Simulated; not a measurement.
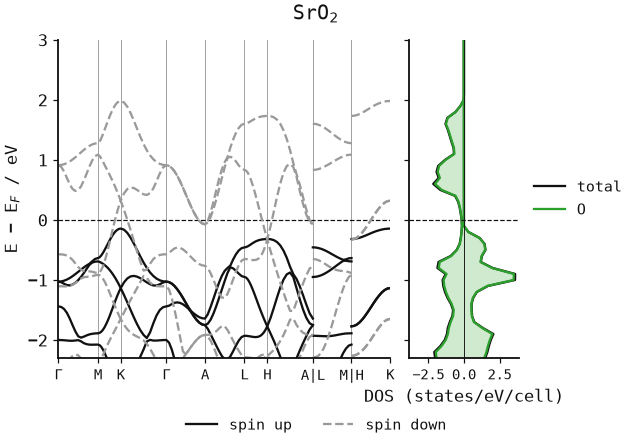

Band structure and density of states. Energies are counted from the Fermi level. The partial curves are projected on Löwdin-orthogonalised atomic shells. Spin-down states are drawn negative.

### What lattice type does the k path imply?

A hexagonal (primitive) lattice: the path Γ–M–K–Γ–A–L–H–A|L–M|H–K runs through the special points of its Brillouin zone.

Structure: SrO2, space group P-3m1, 3 atoms in the cell.

Level of theory: DFT PBE, scalar-relativistic, plane waves, PAW, spin-polarised, 12×12×14 k mesh, 420 eV cutoff, Gaussian smearing of 0.1 eV.

### What kind of electronic state is this?

A half-metal: spin-down bands cross the Fermi level, while the spin-up bands leave a gap of 4.34 eV along the path around it. The cell's moment is 2.0 μB, a whole number as a half-metal requires.

### Which levels at H lie nearest to the Fermi level?

At H the nearest levels lie 0.32 eV below and 1.73 eV above the Fermi level.

The structure is an invented one, so it need not be a known or stable phase. The starting guess was a poor one.

Run time: the run behind this (3 atoms in its input, 3 SCF iterations) took 60 s (wall time) on one thread of Intel Xeon Platinum 8488C (Sapphire Rapids), with a peak memory of 0.55 GiB. The host was shared, and the program was a development build.
